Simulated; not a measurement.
**Molecular dynamics of AlH₂OF (part 1 of 3)**

- system: AlH₂OF
- method: RKS PBE/def2-TZVP

It belongs to a series of runs on one base structure; here: dynamics from the highest image of the converged band.

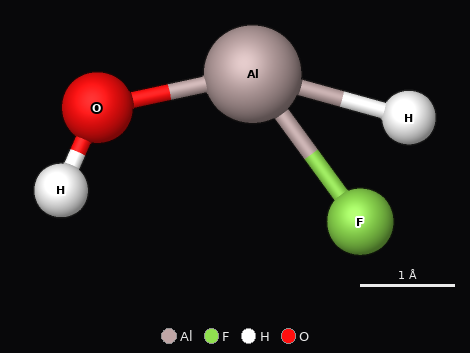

Fig. 1: The starting structure (ball-and-stick view, seen on its broad side). Sticks mark near contacts.

Input
```yaml
crystal:
  periodic: [false, false, false]
  atoms:
    - { symbol: Al, position_ang: [0.712909, 0.227892, -0.039071] }
    - { symbol: F, position_ang: [-0.069927, -1.49314, -0.492237] }
    - { symbol: H, position_ang: [1.142282, -1.343744, -0.638976] }
    - { symbol: O, position_ang: [-0.4165, 1.374013, 0.531201] }
    - { symbol: H, position_ang: [-1.368765, 1.234979, 0.639184] }
basis:
  gaussian: { orbitals: def2-TZVP }
hamiltonian:
  xc: pbe
md:
  timestep: 0.5
  n_steps: 200
  ensemble: nve
  temperature: 100.0
  initial_velocities: maxwell_boltzmann
  seed: 3768
```

Machine: 2 threads of Intel Xeon @ 2.50GHz (Skylake/Cascade Lake), 12 GiB of memory available, shared host.

Launch command:
```bash
dft run input.yaml --threads 2 --pin off --max-ram 3072MiB --backend cpu --events-out ev --progress --plain --runs-dir out
```

Log
```
Engine: dft, x86_64-unknown-linux-gnu
Functional definition: PBE
  parameter kappa = 0.804
  parameter beta = 0.06672455060314922
  exchange = pbe_x(kappa = kappa, mu = beta*pi^2/3)
  correlation = pbe_c(beta = beta)
654 factors; their error is unknown
mean field evaluation 1: about -11378.4461 eV, gradient 7.6e1 eV
mean field evaluation 2: about -11291.4431 eV, gradient 2.0e2 eV
mean field evaluation 4: about -11384.9935 eV, gradient 3.5e1 eV
mean field evaluation 8: about -11387.7866 eV, gradient 1.1e-1 eV
mean field evaluation 16: about -11387.7781 eV, gradient 2.6e-4 eV
mean field -11387.77812318 eV, -418.4931271136 hartree, gradient 6.1e-6 eV, S^2 0.000000; 0 other end points of the search recorded, 0 dependent functions left out
the calculation of the forces begins
reference -11387.77815703 eV, -418.4931283577 hartree; 16, 16 occupied and 95, 95 virtual orbitals, 654 factors
md step     0: t =     0.00 fs  T =   100.0 K  F+E_penalty+E_count = -11387.77812318 eV  E_kin = 0.038778 eV  conserved = -11387.73934518 eV  (28 SCF iters)
these checks for a lower state are left out or cut short: starts, cluster_reference, orbital_swaps, neighbouring_geometries, increment
654 factors; their error is unknown
mean field -11387.77677656 eV, -418.4930776264 hartree, gradient 1.1e-5 eV, S^2 0.000000; 0 other end points of the search recorded, 0 dependent functions left out
the calculation of the forces begins
reference -11387.77681041 eV, -418.4930788702 hartree; 16, 16 occupied and 95, 95 virtual orbitals, 654 factors
md step     1: t =     0.50 fs  T =    96.6 K  F+E_penalty+E_count = -11387.77677656 eV  E_kin = 0.037472 eV  conserved = -11387.73930438 eV  (31 SCF iters)
[... from here on the SCF iterations and repeated set-up lines of each step are left out, up to the last step ...]
md step     2: t =     1.00 fs  T =    88.0 K  F+E_penalty+E_count = -11387.77334696 eV  E_kin = 0.034137 eV  conserved = -11387.73921004 eV  (31 SCF iters)
md step     3: t =     1.50 fs  T =    77.9 K  F+E_penalty+E_count = -11387.76929804 eV  E_kin = 0.030190 eV  conserved = -11387.73910758 eV  (32 SCF iters)
md step     4: t =     2.00 fs  T =    70.1 K  F+E_penalty+E_count = -11387.76623721 eV  E_kin = 0.027199 eV  conserved = -11387.73903833 eV  (32 SCF iters)
md step     5: t =     2.50 fs  T =    67.6 K  F+E_penalty+E_count = -11387.76525826 eV  E_kin = 0.026231 eV  conserved = -11387.73902701 eV  (32 SCF iters)
md step     6: t =     3.00 fs  T =    70.8 K  F+E_penalty+E_count = -11387.76654106 eV  E_kin = 0.027464 eV  conserved = -11387.73907700 eV  (32 SCF iters)
md step     7: t =     3.50 fs  T =    77.7 K  F+E_penalty+E_count = -11387.76929691 eV  E_kin = 0.030127 eV  conserved = -11387.73916987 eV  (32 SCF iters)
md step     8: t =     4.00 fs  T =    84.6 K  F+E_penalty+E_count = -11387.77206639 eV  E_kin = 0.032797 eV  conserved = -11387.73926906 eV  (32 SCF iters)
md step     9: t =     4.50 fs  T =    87.6 K  F+E_penalty+E_count = -11387.77330448 eV  E_kin = 0.033975 eV  conserved = -11387.73932958 eV  (32 SCF iters)
md step    10: t =     5.00 fs  T =    84.5 K  F+E_penalty+E_count = -11387.77208480 eV  E_kin = 0.032768 eV  conserved = -11387.73931637 eV  (32 SCF iters)
md step    11: t =     5.50 fs  T =    75.8 K  F+E_penalty+E_count = -11387.76863000 eV  E_kin = 0.029403 eV  conserved = -11387.73922673 eV  (32 SCF iters)
md step    12: t =     6.00 fs  T =    65.1 K  F+E_penalty+E_count = -11387.76433119 eV  E_kin = 0.025229 eV  conserved = -11387.73910197 eV  (32 SCF iters)
md step    13: t =     6.50 fs  T =    57.0 K  F+E_penalty+E_count = -11387.76110062 eV  E_kin = 0.022089 eV  conserved = -11387.73901121 eV  (33 SCF iters)
md step    14: t =     7.00 fs  T =    55.0 K  F+E_penalty+E_count = -11387.76032130 eV  E_kin = 0.021313 eV  conserved = -11387.73900875 eV  (32 SCF iters)
md step    15: t =     7.50 fs  T =    59.1 K  F+E_penalty+E_count = -11387.76203213 eV  E_kin = 0.022937 eV  conserved = -11387.73909534 eV  (32 SCF iters)
md step    16: t =     8.00 fs  T =    66.3 K  F+E_penalty+E_count = -11387.76491449 eV  E_kin = 0.025697 eV  conserved = -11387.73921795 eV  (32 SCF iters)
md step    17: t =     8.50 fs  T =    71.6 K  F+E_penalty+E_count = -11387.76708539 eV  E_kin = 0.027778 eV  conserved = -11387.73930788 eV  (28 SCF iters)
md step    18: t =     9.00 fs  T =    71.7 K  F+E_penalty+E_count = -11387.76714042 eV  E_kin = 0.027817 eV  conserved = -11387.73932331 eV  (32 SCF iters)
md step    19: t =     9.50 fs  T =    65.9 K  F+E_penalty+E_count = -11387.76480974 eV  E_kin = 0.025544 eV  conserved = -11387.73926569 eV  (32 SCF iters)
md step    20: t =    10.00 fs  T =    56.2 K  F+E_penalty+E_count = -11387.76096040 eV  E_kin = 0.021792 eV  conserved = -11387.73916860 eV  (32 SCF iters)
md step    21: t =    10.50 fs  T =    46.5 K  F+E_penalty+E_count = -11387.75709274 eV  E_kin = 0.018017 eV  conserved = -11387.73907555 eV  (32 SCF iters)
md step    22: t =    11.00 fs  T =    40.3 K  F+E_penalty+E_count = -11387.75466111 eV  E_kin = 0.015639 eV  conserved = -11387.73902221 eV  (32 SCF iters)
md step    23: t =    11.50 fs  T =    39.9 K  F+E_penalty+E_count = -11387.75450422 eV  E_kin = 0.015477 eV  conserved = -11387.73902692 eV  (32 SCF iters)
md step    24: t =    12.00 fs  T =    45.0 K  F+E_penalty+E_count = -11387.75654846 eV  E_kin = 0.017461 eV  conserved = -11387.73908746 eV  (32 SCF iters)
md step    25: t =    12.50 fs  T =    53.3 K  F+E_penalty+E_count = -11387.75984435 eV  E_kin = 0.020663 eV  conserved = -11387.73918146 eV  (32 SCF iters)
md step    26: t =    13.00 fs  T =    61.0 K  F+E_penalty+E_count = -11387.76292857 eV  E_kin = 0.023658 eV  conserved = -11387.73927075 eV  (32 SCF iters)
md step    27: t =    13.50 fs  T =    64.8 K  F+E_penalty+E_count = -11387.76443205 eV  E_kin = 0.025120 eV  conserved = -11387.73931241 eV  (32 SCF iters)
md step    28: t =    14.00 fs  T =    63.1 K  F+E_penalty+E_count = -11387.76374725 eV  E_kin = 0.024470 eV  conserved = -11387.73927763 eV  (32 SCF iters)
md step    29: t =    14.50 fs  T =    57.5 K  F+E_penalty+E_count = -11387.76145486 eV  E_kin = 0.022282 eV  conserved = -11387.73917282 eV  (32 SCF iters)
md step    30: t =    15.00 fs  T =    52.0 K  F+E_penalty+E_count = -11387.75920042 eV  E_kin = 0.020154 eV  conserved = -11387.73904619 eV  (32 SCF iters)
md step    31: t =    15.50 fs  T =    51.5 K  F+E_penalty+E_count = -11387.75894181 eV  E_kin = 0.019976 eV  conserved = -11387.73896590 eV  (32 SCF iters)
md step    32: t =    16.00 fs  T =    59.2 K  F+E_penalty+E_count = -11387.76191379 eV  E_kin = 0.022937 eV  conserved = -11387.73897654 eV  (31 SCF iters)
md step    33: t =    16.50 fs  T =    74.5 K  F+E_penalty+E_count = -11387.76795872 eV  E_kin = 0.028892 eV  conserved = -11387.73906687 eV  (31 SCF iters)
md step    34: t =    17.00 fs  T =    94.2 K  F+E_penalty+E_count = -11387.77569516 eV  E_kin = 0.036517 eV  conserved = -11387.73917788 eV  (31 SCF iters)
md step    35: t =    17.50 fs  T =   113.9 K  F+E_penalty+E_count = -11387.78340627 eV  E_kin = 0.044162 eV  conserved = -11387.73924377 eV  (28 SCF iters)
md step    36: t =    18.00 fs  T =   131.0 K  F+E_penalty+E_count = -11387.79004717 eV  E_kin = 0.050817 eV  conserved = -11387.73923033 eV  (31 SCF iters)
md step    37: t =    18.50 fs  T =   146.1 K  F+E_penalty+E_count = -11387.79579143 eV  E_kin = 0.056646 eV  conserved = -11387.73914546 eV  (31 SCF iters)
md step    38: t =    19.00 fs  T =   162.2 K  F+E_penalty+E_count = -11387.80193447 eV  E_kin = 0.062909 eV  conserved = -11387.73902532 eV  (31 SCF iters)
md step    39: t =    19.50 fs  T =   184.2 K  F+E_penalty+E_count = -11387.81034770 eV  E_kin = 0.071435 eV  conserved = -11387.73891251 eV  (31 SCF iters)
md step    40: t =    20.00 fs  T =   216.5 K  F+E_penalty+E_count = -11387.82281110 eV  E_kin = 0.083971 eV  conserved = -11387.73884002 eV  (31 SCF iters)
md step    41: t =    20.50 fs  T =   262.2 K  F+E_penalty+E_count = -11387.84048679 eV  E_kin = 0.101664 eV  conserved = -11387.73882301 eV  (31 SCF iters)
md step    42: t =    21.00 fs  T =   321.9 K  F+E_penalty+E_count = -11387.86367643 eV  E_kin = 0.124821 eV  conserved = -11387.73885586 eV  (31 SCF iters)
md step    43: t =    21.50 fs  T =   394.6 K  F+E_penalty+E_count = -11387.89191367 eV  E_kin = 0.153000 eV  conserved = -11387.73891343 eV  (31 SCF iters)
md step    44: t =    22.00 fs  T =   478.2 K  F+E_penalty+E_count = -11387.92437420 eV  E_kin = 0.185418 eV  conserved = -11387.73895599 eV  (30 SCF iters)
md step    45: t =    22.50 fs  T =   571.4 K  F+E_penalty+E_count = -11387.96050937 eV  E_kin = 0.221567 eV  conserved = -11387.73894201 eV  (30 SCF iters)
md step    46: t =    23.00 fs  T =   675.2 K  F+E_penalty+E_count = -11388.00068962 eV  E_kin = 0.261840 eV  conserved = -11387.73884913 eV  (31 SCF iters)
md step    47: t =    23.50 fs  T =   793.8 K  F+E_penalty+E_count = -11388.04653173 eV  E_kin = 0.307837 eV  conserved = -11387.73869463 eV  (30 SCF iters)
md step    48: t =    24.00 fs  T =   933.7 K  F+E_penalty+E_count = -11388.10061153 eV  E_kin = 0.362074 eV  conserved = -11387.73853769 eV  (31 SCF iters)
md step    49: t =    24.50 fs  T =  1101.4 K  F+E_penalty+E_count = -11388.16555106 eV  E_kin = 0.427100 eV  conserved = -11387.73845114 eV  (31 SCF iters)
md step    50: t =    25.00 fs  T =  1300.8 K  F+E_penalty+E_count = -11388.24291916 eV  E_kin = 0.504443 eV  conserved = -11387.73847586 eV  (32 SCF iters)
md step    51: t =    25.50 fs  T =  1531.9 K  F+E_penalty+E_count = -11388.33262207 eV  E_kin = 0.594028 eV  conserved = -11387.73859413 eV  (31 SCF iters)
md step    52: t =    26.00 fs  T =  1790.8 K  F+E_penalty+E_count = -11388.43317424 eV  E_kin = 0.694428 eV  conserved = -11387.73874578 eV  (31 SCF iters)
md step    53: t =    26.50 fs  T =  2072.7 K  F+E_penalty+E_count = -11388.54260889 eV  E_kin = 0.803735 eV  conserved = -11387.73887348 eV  (30 SCF iters)
md step    54: t =    27.00 fs  T =  2373.5 K  F+E_penalty+E_count = -11388.65936546 eV  E_kin = 0.920408 eV  conserved = -11387.73895706 eV  (27 SCF iters)
md step    55: t =    27.50 fs  T =  2691.2 K  F+E_penalty+E_count = -11388.78262739 eV  E_kin = 1.043611 eV  conserved = -11387.73901648 eV  (29 SCF iters)
md step    56: t =    28.00 fs  T =  3024.8 K  F+E_penalty+E_count = -11388.91203995 eV  E_kin = 1.172947 eV  conserved = -11387.73909259 eV  (29 SCF iters)
md step    57: t =    28.50 fs  T =  3372.7 K  F+E_penalty+E_count = -11389.04708093 eV  E_kin = 1.307856 eV  conserved = -11387.73922478 eV  (29 SCF iters)
md step    58: t =    29.00 fs  T =  3731.5 K  F+E_penalty+E_count = -11389.18643282 eV  E_kin = 1.446998 eV  conserved = -11387.73943437 eV  (29 SCF iters)
md step    59: t =    29.50 fs  T =  4094.8 K  F+E_penalty+E_count = -11389.32761864 eV  E_kin = 1.587900 eV  conserved = -11387.73971903 eV  (29 SCF iters)
md step    60: t =    30.00 fs  T =  4453.5 K  F+E_penalty+E_count = -11389.46701195 eV  E_kin = 1.726959 eV  conserved = -11387.74005266 eV  (29 SCF iters)
md step    61: t =    30.50 fs  T =  4796.1 K  F+E_penalty+E_count = -11389.60023131 eV  E_kin = 1.859842 eV  conserved = -11387.74038910 eV  (29 SCF iters)
md step    62: t =    31.00 fs  T =  5111.6 K  F+E_penalty+E_count = -11389.72285532 eV  E_kin = 1.982183 eV  conserved = -11387.74067195 eV  (28 SCF iters)
md step    63: t =    31.50 fs  T =  5390.8 K  F+E_penalty+E_count = -11389.83129147 eV  E_kin = 2.090439 eV  conserved = -11387.74085197 eV  (28 SCF iters)
md step    64: t =    32.00 fs  T =  5628.5 K  F+E_penalty+E_count = -11389.92351234 eV  E_kin = 2.182602 eV  conserved = -11387.74091069 eV  (28 SCF iters)
md step    65: t =    32.50 fs  T =  5824.0 K  F+E_penalty+E_count = -11389.99929755 eV  E_kin = 2.258419 eV  conserved = -11387.74087841 eV  (28 SCF iters)
md step    66: t =    33.00 fs  T =  5980.0 K  F+E_penalty+E_count = -11390.05973449 eV  E_kin = 2.318910 eV  conserved = -11387.74082498 eV  (28 SCF iters)
md step    67: t =    33.50 fs  T =  6099.6 K  F+E_penalty+E_count = -11390.10613993 eV  E_kin = 2.365321 eV  conserved = -11387.74081878 eV  (28 SCF iters)
md step    68: t =    34.00 fs  T =  6184.3 K  F+E_penalty+E_count = -11390.13902290 eV  E_kin = 2.398142 eV  conserved = -11387.74088088 eV  (28 SCF iters)
md step    69: t =    34.50 fs  T =  6232.4 K  F+E_penalty+E_count = -11390.15776967 eV  E_kin = 2.416797 eV  conserved = -11387.74097228 eV  (29 SCF iters)
md step    70: t =    35.00 fs  T =  6241.2 K  F+E_penalty+E_count = -11390.16123271 eV  E_kin = 2.420206 eV  conserved = -11387.74102682 eV  (29 SCF iters)
md step    71: t =    35.50 fs  T =  6209.0 K  F+E_penalty+E_count = -11390.14874274 eV  E_kin = 2.407745 eV  conserved = -11387.74099758 eV  (29 SCF iters)
md step    72: t =    36.00 fs  T =  6137.4 K  F+E_penalty+E_count = -11390.12085086 eV  E_kin = 2.379969 eV  conserved = -11387.74088146 eV  (30 SCF iters)
md step    73: t =    36.50 fs  T =  6031.0 K  F+E_penalty+E_count = -11390.07941872 eV  E_kin = 2.338708 eV  conserved = -11387.74071115 eV  (26 SCF iters)
md step    74: t =    37.00 fs  T =  5896.7 K  F+E_penalty+E_count = -11390.02714327 eV  E_kin = 2.286610 eV  conserved = -11387.74053324 eV  (29 SCF iters)
md step    75: t =    37.50 fs  T =  5741.5 K  F+E_penalty+E_count = -11389.96684497 eV  E_kin = 2.226457 eV  conserved = -11387.74038759 eV  (29 SCF iters)
md step    76: t =    38.00 fs  T =  5571.6 K  F+E_penalty+E_count = -11389.90084129 eV  E_kin = 2.160545 eV  conserved = -11387.74029605 eV  (30 SCF iters)
md step    77: t =    38.50 fs  T =  5390.5 K  F+E_penalty+E_count = -11389.83059632 eV  E_kin = 2.090337 eV  conserved = -11387.74025886 eV  (29 SCF iters)
md step    78: t =    39.00 fs  T =  5200.0 K  F+E_penalty+E_count = -11389.75671664 eV  E_kin = 2.016461 eV  conserved = -11387.74025549 eV  (29 SCF iters)
md step    79: t =    39.50 fs  T =  5000.4 K  F+E_penalty+E_count = -11389.67928480 eV  E_kin = 1.939036 eV  conserved = -11387.74024861 eV  (29 SCF iters)
md step    80: t =    40.00 fs  T =  4792.0 K  F+E_penalty+E_count = -11389.59845207 eV  E_kin = 1.858257 eV  conserved = -11387.74019517 eV  (30 SCF iters)
md step    81: t =    40.50 fs  T =  4577.5 K  F+E_penalty+E_count = -11389.51510969 eV  E_kin = 1.775045 eV  conserved = -11387.74006437 eV  (29 SCF iters)
md step    82: t =    41.00 fs  T =  4362.0 K  F+E_penalty+E_count = -11389.43134617 eV  E_kin = 1.691486 eV  conserved = -11387.73986005 eV  (29 SCF iters)
md step    83: t =    41.50 fs  T =  4153.7 K  F+E_penalty+E_count = -11389.35036392 eV  E_kin = 1.610734 eV  conserved = -11387.73963015 eV  (31 SCF iters)
md step    84: t =    42.00 fs  T =  3961.7 K  F+E_penalty+E_count = -11389.27572529 eV  E_kin = 1.536275 eV  conserved = -11387.73945002 eV  (31 SCF iters)
md step    85: t =    42.50 fs  T =  3792.9 K  F+E_penalty+E_count = -11389.21020633 eV  E_kin = 1.470827 eV  conserved = -11387.73937912 eV  (29 SCF iters)
md step    86: t =    43.00 fs  T =  3650.2 K  F+E_penalty+E_count = -11389.15489759 eV  E_kin = 1.415473 eV  conserved = -11387.73942494 eV  (28 SCF iters)
md step    87: t =    43.50 fs  T =  3531.8 K  F+E_penalty+E_count = -11389.10909290 eV  E_kin = 1.369551 eV  conserved = -11387.73954236 eV  (29 SCF iters)
md step    88: t =    44.00 fs  T =  3433.1 K  F+E_penalty+E_count = -11389.07096597 eV  E_kin = 1.331295 eV  conserved = -11387.73967071 eV  (29 SCF iters)
md step    89: t =    44.50 fs  T =  3349.1 K  F+E_penalty+E_count = -11389.03849601 eV  E_kin = 1.298722 eV  conserved = -11387.73977377 eV  (28 SCF iters)
md step    90: t =    45.00 fs  T =  3275.5 K  F+E_penalty+E_count = -11389.01004302 eV  E_kin = 1.270189 eV  conserved = -11387.73985420 eV  (28 SCF iters)
md step    91: t =    45.50 fs  T =  3209.0 K  F+E_penalty+E_count = -11388.98433844 eV  E_kin = 1.244397 eV  conserved = -11387.73994119 eV  (27 SCF iters)
```

The PBE/def2-TZVP dynamics run behind this (5 atoms in its input) took 4.3 min (wall time) on 2 threads of Intel Xeon Platinum 8259CL (Skylake/Cascade Lake). The machine was shared, so the time is rough. The program was a development build.
